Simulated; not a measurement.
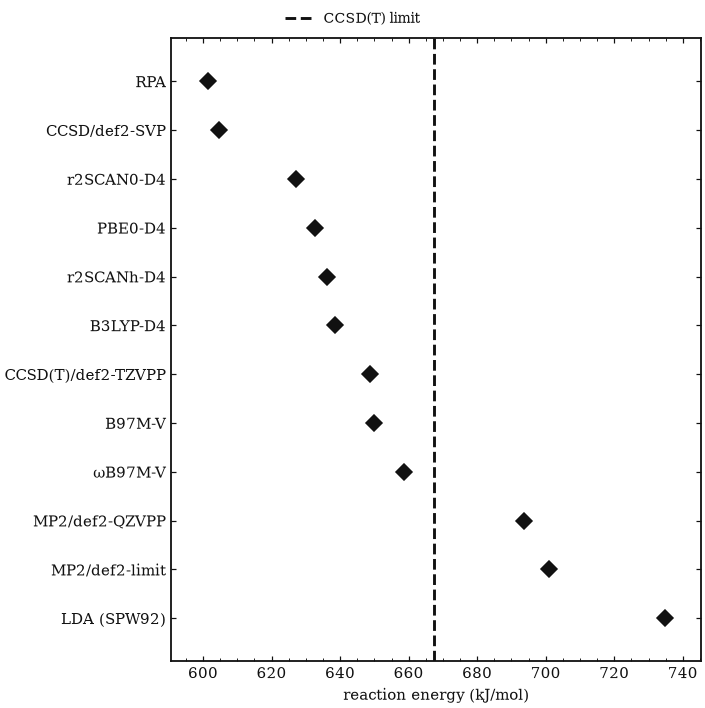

Electronic reaction energy of Si₂H₃ClF₂ (F[Si](F)([SiH3])Cl) → F ([F]) [doublet] + Si₂H₃ClF (F[Si]([SiH3])Cl) [doublet] (SMILES in brackets) at several levels (functionals in def2-TZVPP unless a basis is named), isolated molecules at PBE0-D4 triple-zeta geometries, minima by their frequencies, no zero-point or thermal terms. The line is frozen-core CCSD(T) at the basis limit (MP2 extrapolated from triple and quadruple zeta, plus CCSD(T) less MP2 in a smaller set). RPA holds a correlation term that converges slowly with the basis, so part of the distance to the limit is basis error. The distance of CCSD/def2-SVP, CCSD(T)/def2-TZVPP and MP2/def2-QZVPP to the limit includes basis error. The limit lies 18.9 kJ/mol from CCSD(T)/def2-TZVPP, so the line itself is uncertain by a part of that.

What range do the values span, the line included?

Answer. From 601.4 kJ/mol (RPA) to 734.7 kJ/mol (LDA (SPW92)).

Give the values.

Answer.
```
             level  kJ/mol  less CCSD(T) limit
               RPA   601.4               −66.1
     CCSD/def2-SVP   604.6               −62.9
        r2SCAN0-D4   627.1               −40.5
           PBE0-D4   632.8               −34.8
        r2SCANh-D4   636.1               −31.5
          B3LYP-D4   638.4               −29.2
CCSD(T)/def2-TZVPP   648.6               −18.9
            B97M-V   650.0               −17.5
           ωB97M-V   658.7                −8.9
    MP2/def2-QZVPP   693.7                26.2
    MP2/def2-limit   701.0                33.4
       LDA (SPW92)   734.7                67.2
     CCSD(T) limit   667.5                 0.0
```
